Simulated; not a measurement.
# C₂H₆Cl₂Si: molecular dynamics (part 1 of 2)

C₂H₆Cl₂Si, computed with RKS PBE0/STO-3G.

It belongs to a series of runs on one base structure; here: dynamics from the start. Figures and captions count atoms from 1; the log counts them from 0 in places.

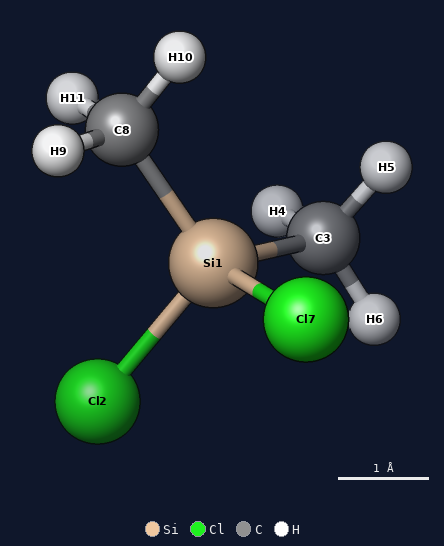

Figure 1. The structure as given in the input (ball-and-stick view, seen at a tilt; atoms are numbered from 1 in the order of the input).

### Input file
```yaml
crystal:
  periodic: [false, false, false]
  atoms:
    - { symbol: Si, position_ang: [0.059284, -0.101515, 0.050829] }
    - { symbol: Cl, position_ang: [0.250066, -0.380226, 2.122715] }
    - { symbol: C, position_ang: [1.762087, 0.084939, -0.681087] }
    - { symbol: H, position_ang: [2.35178, -0.820729, -0.506508] }
    - { symbol: H, position_ang: [1.694489, 0.251453, -1.761062] }
    - { symbol: H, position_ang: [2.291082, 0.931922, -0.234442] }
    - { symbol: Cl, position_ang: [-1.000947, 1.683071, -0.261988] }
    - { symbol: C, position_ang: [-0.936851, -1.512053, -0.647907] }
    - { symbol: H, position_ang: [-1.91455, -1.58091, -0.161935] }
    - { symbol: H, position_ang: [-1.094995, -1.369332, -1.721813] }
    - { symbol: H, position_ang: [-0.409845, -2.459919, -0.498302] }
basis:
  gaussian: { orbitals: STO-3G }
hamiltonian:
  xc: pbe0
md:
  timestep: 0.25
  n_steps: 100
  ensemble: nvt_langevin
  temperature: 1500.0
  initial_velocities: maxwell_boltzmann
  seed: 99667
  friction: 0.01
```

Run on 1 thread of AMD EPYC (Zen 5), 32 GiB of memory available, shared host.

Run as:
```bash
dft run input.yaml --threads 1 --pin off --max-ram 2048MiB --backend cpu --events-out ev --progress --plain --runs-dir out
```

### The program's output
```
Engine: dft, x86_64-unknown-linux-gnu
Functional definition: PBE0
  parameter a = 0.25
  parameter kappa = 0.804
  parameter beta = 0.06672455060314922
  exchange = (1 - a)*pbe_x(kappa = kappa, mu = beta*pi^2/3) + a*exact_x
  correlation = pbe_c(beta = beta)
575 factors; integrals over basis functions are off by at most 7.7e-6 eV
mean field evaluation 1: about -34693.7875 eV, gradient 2.5e1 eV
mean field evaluation 2: about -34694.7908 eV, gradient 2.2e1 eV
mean field evaluation 4: about -34696.5881 eV, gradient 3.9e-1 eV
mean field evaluation 8: about -34696.5534 eV, gradient 1.4e-3 eV
mean field -34696.55338337 eV, -1275.0748186703 hartree, gradient 1.9e-5 eV, S^2 0.000000; 0 other end points of the search recorded, 0 dependent functions left out
the calculation of the forces begins
reference -34696.55340310 eV, -1275.0748193955 hartree; 33, 33 occupied and 10, 10 virtual orbitals, 575 factors
md step     0: t =     0.00 fs  T =  1363.6 K  F+E_penalty+E_count = -34696.55338337 eV  E_kin = 1.938900 eV  (19 SCF iters)
these checks for a lower state are left out or cut short: starts, cluster_reference, orbital_swaps, neighbouring_geometries, increment
575 factors; integrals over basis functions are off by at most 7.8e-6 eV
mean field evaluation 16: about -34696.5419 eV, gradient 5.1e-5 eV
mean field -34696.54185914 eV, -1275.0743951626 hartree, gradient 2.2e-5 eV, S^2 0.000000; 0 other end points of the search recorded, 0 dependent functions left out
the calculation of the forces begins
reference -34696.54187887 eV, -1275.0743958875 hartree; 33, 33 occupied and 10, 10 virtual orbitals, 575 factors
md step     1: t =     0.25 fs  T =  1371.9 K  F+E_penalty+E_count = -34696.54185914 eV  E_kin = 1.950651 eV  (23 SCF iters)
[... from here on the SCF iterations and repeated set-up lines of each step are left out, up to the last step ...]
md step     2: t =     0.50 fs  T =  1366.6 K  F+E_penalty+E_count = -34696.50858926 eV  E_kin = 1.943130 eV  (23 SCF iters)
md step     3: t =     0.75 fs  T =  1378.9 K  F+E_penalty+E_count = -34696.45433180 eV  E_kin = 1.960597 eV  (23 SCF iters)
md step     4: t =     1.00 fs  T =  1314.1 K  F+E_penalty+E_count = -34696.38273729 eV  E_kin = 1.868469 eV  (23 SCF iters)
md step     5: t =     1.25 fs  T =  1224.8 K  F+E_penalty+E_count = -34696.30209318 eV  E_kin = 1.741428 eV  (23 SCF iters)
md step     6: t =     1.50 fs  T =  1149.0 K  F+E_penalty+E_count = -34696.21854512 eV  E_kin = 1.633713 eV  (23 SCF iters)
md step     7: t =     1.75 fs  T =  1081.8 K  F+E_penalty+E_count = -34696.13575281 eV  E_kin = 1.538148 eV  (22 SCF iters)
md step     8: t =     2.00 fs  T =  1033.5 K  F+E_penalty+E_count = -34696.05605619 eV  E_kin = 1.469539 eV  (18 SCF iters)
md step     9: t =     2.25 fs  T =   980.5 K  F+E_penalty+E_count = -34695.98438753 eV  E_kin = 1.394078 eV  (18 SCF iters)
md step    10: t =     2.50 fs  T =   992.2 K  F+E_penalty+E_count = -34695.92381519 eV  E_kin = 1.410722 eV  (18 SCF iters)
md step    11: t =     2.75 fs  T =   964.1 K  F+E_penalty+E_count = -34695.87140646 eV  E_kin = 1.370845 eV  (18 SCF iters)
md step    12: t =     3.00 fs  T =   994.0 K  F+E_penalty+E_count = -34695.82491553 eV  E_kin = 1.413301 eV  (23 SCF iters)
md step    13: t =     3.25 fs  T =   955.8 K  F+E_penalty+E_count = -34695.78157992 eV  E_kin = 1.359046 eV  (23 SCF iters)
md step    14: t =     3.50 fs  T =   887.4 K  F+E_penalty+E_count = -34695.74146995 eV  E_kin = 1.261742 eV  (23 SCF iters)
md step    15: t =     3.75 fs  T =   934.4 K  F+E_penalty+E_count = -34695.70425278 eV  E_kin = 1.328639 eV  (23 SCF iters)
md step    16: t =     4.00 fs  T =   941.3 K  F+E_penalty+E_count = -34695.66634387 eV  E_kin = 1.338387 eV  (23 SCF iters)
md step    17: t =     4.25 fs  T =   935.0 K  F+E_penalty+E_count = -34695.62253101 eV  E_kin = 1.329406 eV  (21 SCF iters)
md step    18: t =     4.50 fs  T =   879.5 K  F+E_penalty+E_count = -34695.57217743 eV  E_kin = 1.250493 eV  (24 SCF iters)
md step    19: t =     4.75 fs  T =   856.4 K  F+E_penalty+E_count = -34695.52255549 eV  E_kin = 1.217735 eV  (24 SCF iters)
md step    20: t =     5.00 fs  T =   846.0 K  F+E_penalty+E_count = -34695.47538146 eV  E_kin = 1.202893 eV  (18 SCF iters)
md step    21: t =     5.25 fs  T =   853.4 K  F+E_penalty+E_count = -34695.43079412 eV  E_kin = 1.213441 eV  (18 SCF iters)
md step    22: t =     5.50 fs  T =   821.3 K  F+E_penalty+E_count = -34695.39086416 eV  E_kin = 1.167772 eV  (19 SCF iters)
md step    23: t =     5.75 fs  T =   787.8 K  F+E_penalty+E_count = -34695.35785773 eV  E_kin = 1.120107 eV  (19 SCF iters)
md step    24: t =     6.00 fs  T =   747.0 K  F+E_penalty+E_count = -34695.33248926 eV  E_kin = 1.062092 eV  (19 SCF iters)
md step    25: t =     6.25 fs  T =   792.2 K  F+E_penalty+E_count = -34695.31787134 eV  E_kin = 1.126424 eV  (19 SCF iters)
md step    26: t =     6.50 fs  T =   795.2 K  F+E_penalty+E_count = -34695.32034415 eV  E_kin = 1.130695 eV  (19 SCF iters)
md step    27: t =     6.75 fs  T =   804.1 K  F+E_penalty+E_count = -34695.33957969 eV  E_kin = 1.143306 eV  (18 SCF iters)
md step    28: t =     7.00 fs  T =   839.6 K  F+E_penalty+E_count = -34695.37199907 eV  E_kin = 1.193814 eV  (19 SCF iters)
md step    29: t =     7.25 fs  T =   804.0 K  F+E_penalty+E_count = -34695.41576003 eV  E_kin = 1.143228 eV  (19 SCF iters)
md step    30: t =     7.50 fs  T =   832.9 K  F+E_penalty+E_count = -34695.47228198 eV  E_kin = 1.184207 eV  (18 SCF iters)
md step    31: t =     7.75 fs  T =   900.0 K  F+E_penalty+E_count = -34695.54252232 eV  E_kin = 1.279701 eV  (18 SCF iters)
md step    32: t =     8.00 fs  T =   888.8 K  F+E_penalty+E_count = -34695.61954192 eV  E_kin = 1.263681 eV  (19 SCF iters)
md step    33: t =     8.25 fs  T =   954.4 K  F+E_penalty+E_count = -34695.69965013 eV  E_kin = 1.357030 eV  (25 SCF iters)
md step    34: t =     8.50 fs  T =   991.3 K  F+E_penalty+E_count = -34695.77928037 eV  E_kin = 1.409480 eV  (24 SCF iters)
md step    35: t =     8.75 fs  T =  1061.2 K  F+E_penalty+E_count = -34695.85256493 eV  E_kin = 1.508900 eV  (24 SCF iters)
md step    36: t =     9.00 fs  T =  1110.0 K  F+E_penalty+E_count = -34695.91660093 eV  E_kin = 1.578280 eV  (25 SCF iters)
md step    37: t =     9.25 fs  T =  1122.6 K  F+E_penalty+E_count = -34695.96889292 eV  E_kin = 1.596186 eV  (25 SCF iters)
md step    38: t =     9.50 fs  T =  1205.2 K  F+E_penalty+E_count = -34696.00983294 eV  E_kin = 1.713561 eV  (21 SCF iters)
md step    39: t =     9.75 fs  T =  1222.1 K  F+E_penalty+E_count = -34696.03942157 eV  E_kin = 1.737639 eV  (24 SCF iters)
md step    40: t =    10.00 fs  T =  1237.5 K  F+E_penalty+E_count = -34696.05591560 eV  E_kin = 1.759574 eV  (24 SCF iters)
md step    41: t =    10.25 fs  T =  1250.0 K  F+E_penalty+E_count = -34696.05690810 eV  E_kin = 1.777381 eV  (24 SCF iters)
md step    42: t =    10.50 fs  T =  1258.3 K  F+E_penalty+E_count = -34696.04282830 eV  E_kin = 1.789125 eV  (23 SCF iters)
md step    43: t =    10.75 fs  T =  1275.2 K  F+E_penalty+E_count = -34696.01493205 eV  E_kin = 1.813095 eV  (23 SCF iters)
md step    44: t =    11.00 fs  T =  1308.5 K  F+E_penalty+E_count = -34695.97701811 eV  E_kin = 1.860552 eV  (22 SCF iters)
md step    45: t =    11.25 fs  T =  1287.8 K  F+E_penalty+E_count = -34695.93697343 eV  E_kin = 1.831087 eV  (22 SCF iters)
md step    46: t =    11.50 fs  T =  1254.8 K  F+E_penalty+E_count = -34695.90153913 eV  E_kin = 1.784137 eV  (22 SCF iters)
md step    47: t =    11.75 fs  T =  1197.2 K  F+E_penalty+E_count = -34695.86872745 eV  E_kin = 1.702231 eV  (22 SCF iters)
md step    48: t =    12.00 fs  T =  1162.4 K  F+E_penalty+E_count = -34695.83323004 eV  E_kin = 1.652816 eV  (22 SCF iters)
md step    49: t =    12.25 fs  T =  1183.3 K  F+E_penalty+E_count = -34695.79716841 eV  E_kin = 1.682464 eV  (22 SCF iters)
md step    50: t =    12.50 fs  T =  1156.6 K  F+E_penalty+E_count = -34695.76419275 eV  E_kin = 1.644461 eV  (23 SCF iters)
md step    51: t =    12.75 fs  T =  1123.5 K  F+E_penalty+E_count = -34695.73321839 eV  E_kin = 1.597437 eV  (22 SCF iters)
md step    52: t =    13.00 fs  T =  1148.6 K  F+E_penalty+E_count = -34695.69906436 eV  E_kin = 1.633163 eV  (24 SCF iters)
md step    53: t =    13.25 fs  T =  1181.1 K  F+E_penalty+E_count = -34695.65776370 eV  E_kin = 1.679343 eV  (23 SCF iters)
md step    54: t =    13.50 fs  T =  1139.6 K  F+E_penalty+E_count = -34695.60925357 eV  E_kin = 1.620411 eV  (23 SCF iters)
md step    55: t =    13.75 fs  T =  1088.9 K  F+E_penalty+E_count = -34695.55518796 eV  E_kin = 1.548284 eV  (24 SCF iters)
md step    56: t =    14.00 fs  T =  1110.3 K  F+E_penalty+E_count = -34695.49602724 eV  E_kin = 1.578676 eV  (23 SCF iters)
md step    57: t =    14.25 fs  T =  1098.1 K  F+E_penalty+E_count = -34695.43198304 eV  E_kin = 1.561387 eV  (21 SCF iters)
md step    58: t =    14.50 fs  T =  1046.6 K  F+E_penalty+E_count = -34695.36806370 eV  E_kin = 1.488109 eV  (23 SCF iters)
md step    59: t =    14.75 fs  T =   933.7 K  F+E_penalty+E_count = -34695.31231854 eV  E_kin = 1.327542 eV  (23 SCF iters)
md step    60: t =    15.00 fs  T =   867.8 K  F+E_penalty+E_count = -34695.26799647 eV  E_kin = 1.233888 eV  (24 SCF iters)
md step    61: t =    15.25 fs  T =   851.1 K  F+E_penalty+E_count = -34695.23561317 eV  E_kin = 1.210087 eV  (23 SCF iters)
md step    62: t =    15.50 fs  T =   854.2 K  F+E_penalty+E_count = -34695.21430871 eV  E_kin = 1.214594 eV  (23 SCF iters)
md step    63: t =    15.75 fs  T =   812.9 K  F+E_penalty+E_count = -34695.20691116 eV  E_kin = 1.155800 eV  (23 SCF iters)
md step    64: t =    16.00 fs  T =   851.6 K  F+E_penalty+E_count = -34695.21835531 eV  E_kin = 1.210857 eV  (23 SCF iters)
md step    65: t =    16.25 fs  T =   880.0 K  F+E_penalty+E_count = -34695.24962418 eV  E_kin = 1.251277 eV  (23 SCF iters)
md step    66: t =    16.50 fs  T =   902.2 K  F+E_penalty+E_count = -34695.30006823 eV  E_kin = 1.282814 eV  (23 SCF iters)
md step    67: t =    16.75 fs  T =   923.2 K  F+E_penalty+E_count = -34695.36479012 eV  E_kin = 1.312623 eV  (24 SCF iters)
md step    68: t =    17.00 fs  T =   991.5 K  F+E_penalty+E_count = -34695.43927035 eV  E_kin = 1.409721 eV  (24 SCF iters)
md step    69: t =    17.25 fs  T =  1098.8 K  F+E_penalty+E_count = -34695.51720280 eV  E_kin = 1.562276 eV  (23 SCF iters)
md step    70: t =    17.50 fs  T =  1197.7 K  F+E_penalty+E_count = -34695.59657324 eV  E_kin = 1.702914 eV  (23 SCF iters)
md step    71: t =    17.75 fs  T =  1212.3 K  F+E_penalty+E_count = -34695.67129386 eV  E_kin = 1.723708 eV  (24 SCF iters)
md step    72: t =    18.00 fs  T =  1208.0 K  F+E_penalty+E_count = -34695.73437118 eV  E_kin = 1.717675 eV  (23 SCF iters)
md step    73: t =    18.25 fs  T =  1220.6 K  F+E_penalty+E_count = -34695.78385799 eV  E_kin = 1.735553 eV  (22 SCF iters)
md step    74: t =    18.50 fs  T =  1186.2 K  F+E_penalty+E_count = -34695.81797278 eV  E_kin = 1.686629 eV  (22 SCF iters)
md step    75: t =    18.75 fs  T =  1232.8 K  F+E_penalty+E_count = -34695.84022837 eV  E_kin = 1.752881 eV  (22 SCF iters)
md step    76: t =    19.00 fs  T =  1292.1 K  F+E_penalty+E_count = -34695.85353045 eV  E_kin = 1.837243 eV  (20 SCF iters)
md step    77: t =    19.25 fs  T =  1307.7 K  F+E_penalty+E_count = -34695.85770753 eV  E_kin = 1.859427 eV  (22 SCF iters)
md step    78: t =    19.50 fs  T =  1326.0 K  F+E_penalty+E_count = -34695.85293977 eV  E_kin = 1.885347 eV  (23 SCF iters)
md step    79: t =    19.75 fs  T =  1329.1 K  F+E_penalty+E_count = -34695.83590682 eV  E_kin = 1.889821 eV  (22 SCF iters)
md step    80: t =    20.00 fs  T =  1266.8 K  F+E_penalty+E_count = -34695.80606382 eV  E_kin = 1.801217 eV  (22 SCF iters)
md step    81: t =    20.25 fs  T =  1251.1 K  F+E_penalty+E_count = -34695.77108935 eV  E_kin = 1.778856 eV  (22 SCF iters)
md step    82: t =    20.50 fs  T =  1210.2 K  F+E_penalty+E_count = -34695.73356394 eV  E_kin = 1.720772 eV  (22 SCF iters)
md step    83: t =    20.75 fs  T =  1190.9 K  F+E_penalty+E_count = -34695.69444808 eV  E_kin = 1.693338 eV  (22 SCF iters)
md step    84: t =    21.00 fs  T =  1089.4 K  F+E_penalty+E_count = -34695.65572030 eV  E_kin = 1.549023 eV  (22 SCF iters)
md step    85: t =    21.25 fs  T =  1035.3 K  F+E_penalty+E_count = -34695.61800836 eV  E_kin = 1.472065 eV  (22 SCF iters)
md step    86: t =    21.50 fs  T =   995.3 K  F+E_penalty+E_count = -34695.57865439 eV  E_kin = 1.415194 eV  (23 SCF iters)
md step    87: t =    21.75 fs  T =   976.2 K  F+E_penalty+E_count = -34695.53447442 eV  E_kin = 1.388062 eV  (24 SCF iters)
md step    88: t =    22.00 fs  T =   943.3 K  F+E_penalty+E_count = -34695.48642142 eV  E_kin = 1.341309 eV  (23 SCF iters)
md step    89: t =    22.25 fs  T =   916.5 K  F+E_penalty+E_count = -34695.43467388 eV  E_kin = 1.303072 eV  (25 SCF iters)
md step    90: t =    22.50 fs  T =   868.5 K  F+E_penalty+E_count = -34695.38190104 eV  E_kin = 1.234900 eV  (25 SCF iters)
md step    91: t =    22.75 fs  T =   862.6 K  F+E_penalty+E_count = -34695.33146231 eV  E_kin = 1.226496 eV  (25 SCF iters)
md step    92: t =    23.00 fs  T =   852.9 K  F+E_penalty+E_count = -34695.27705292 eV  E_kin = 1.212728 eV  (24 SCF iters)
md step    93: t =    23.25 fs  T =   812.9 K  F+E_penalty+E_count = -34695.21935486 eV  E_kin = 1.155824 eV  (25 SCF iters)
md step    94: t =    23.50 fs  T =   794.7 K  F+E_penalty+E_count = -34695.16290623 eV  E_kin = 1.129892 eV  (21 SCF iters)
md step    95: t =    23.75 fs  T =   798.7 K  F+E_penalty+E_count = -34695.10845278 eV  E_kin = 1.135686 eV  (25 SCF iters)
md step    96: t =    24.00 fs  T =   781.2 K  F+E_penalty+E_count = -34695.05989412 eV  E_kin = 1.110760 eV  (25 SCF iters)
md step    97: t =    24.25 fs  T =   778.6 K  F+E_penalty+E_count = -34695.01617657 eV  E_kin = 1.106991 eV  (24 SCF iters)
md step    98: t =    24.50 fs  T =   741.8 K  F+E_penalty+E_count = -34694.97578988 eV  E_kin = 1.054804 eV  (24 SCF iters)
md step    99: t =    24.75 fs  T =   709.2 K  F+E_penalty+E_count = -34694.94162351 eV  E_kin = 1.008355 eV  (23 SCF iters)
these checks for a lower state are left out or cut short: starts, cluster_reference, orbital_swaps, neighbouring_geometries, increment
575 factors; integrals over basis functions are off by at most 4.9e-5 eV
mean field -34694.91763962 eV, -1275.0147061962 hartree, gradient 7.0e-6 eV, S^2 0.000000; 0 other end points of the search recorded, 0 dependent functions left out
the calculation of the forces begins
reference -34694.91765840 eV, -1275.0147068864 hartree; 33, 33 occupied and 10, 10 virtual orbitals, 575 factors
575 factors; integrals over basis functions are off by at most 4.9e-5 eV
mean field evaluation 768: about -34691.9926 eV, gradient 2.6e1 eV
mean field -34694.91763962 eV, -1275.0147061962 hartree, gradient 7.0e-6 eV, S^2 0.000000; 1 other end points of the search recorded, 0 dependent functions left out
the calculation of the forces begins
reference -34694.91765840 eV, -1275.0147068864 hartree; 33, 33 occupied and 10, 10 virtual orbitals, 575 factors
md step   100: t =    25.00 fs  T =   663.7 K  F+E_penalty+E_count = -34694.91763962 eV  E_kin = 0.943648 eV  (20 SCF iters)
```

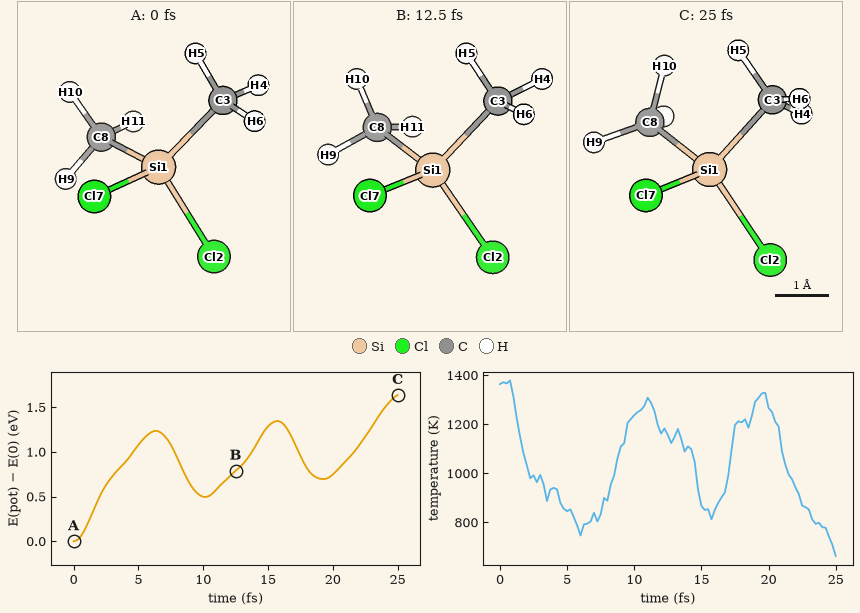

Figure 2. Frames of the molecular dynamics (ball-and-stick, seen at a tilt) above the curves, on which the letters mark them. The trajectory kept here has 101 frames over 25 fs. The temperature starts at 1364 K, ranges from 664 to 1379 K and averages 1022 K over the second half. The potential energy ends 1.636 eV above its first value. After an unweighted best fit of the last frame on the first, the root-mean-square displacement is 0.46 Å, and H10 has moved furthest (0.84 Å).

```
Total energy: -34694.91765840 eV, -1275.0147068864 hartree
Atom 0 at     0.018983    -0.081546     0.146712 Å, force    -0.284256    -0.209919     0.670851 eV/Å
Atom 1 at     0.361914    -0.239991     2.283100 Å, force    -0.384902    -0.009689    -1.346407 eV/Å
Atom 2 at     1.670300    -0.194233    -0.709210 Å, force    -1.911422     2.167940    -2.442869 eV/Å
Atom 3 at     1.881522    -0.970094    -0.034489 Å, force     2.787650    -2.327705    -0.042818 eV/Å
Atom 4 at     1.372506    -0.453299    -1.784610 Å, force     1.102264    -0.412378     1.920516 eV/Å
Atom 5 at     2.392614     0.655536    -0.794142 Å, force    -0.747000    -0.855311     0.940679 eV/Å
Atom 6 at    -0.863142     1.705303    -0.303411 Å, force    -0.809229     1.272790     0.017920 eV/Å
Atom 7 at    -1.033925    -1.385321    -0.751735 Å, force     1.159407    -0.392722    -1.107615 eV/Å
Atom 8 at    -2.127816    -1.103349    -0.828461 Å, force     1.630998    -0.020128    -0.762935 eV/Å
Atom 9 at    -0.351622    -1.476006    -1.692218 Å, force    -2.634475     0.755487     0.885264 eV/Å
Atom 10 at    -1.017685    -2.440566    -0.470221 Å, force     0.090964     0.031635     1.267415 eV/Å
Dipole moment:     0.119773    -0.516364    -0.493807 e Å
```

The PBE0/STO-3G dynamics run behind this (11 atoms in its input) took 1.8 min of wall time on one thread of AMD EPYC 9R45 (Zen 5). The machine was shared, and the program was a development build.
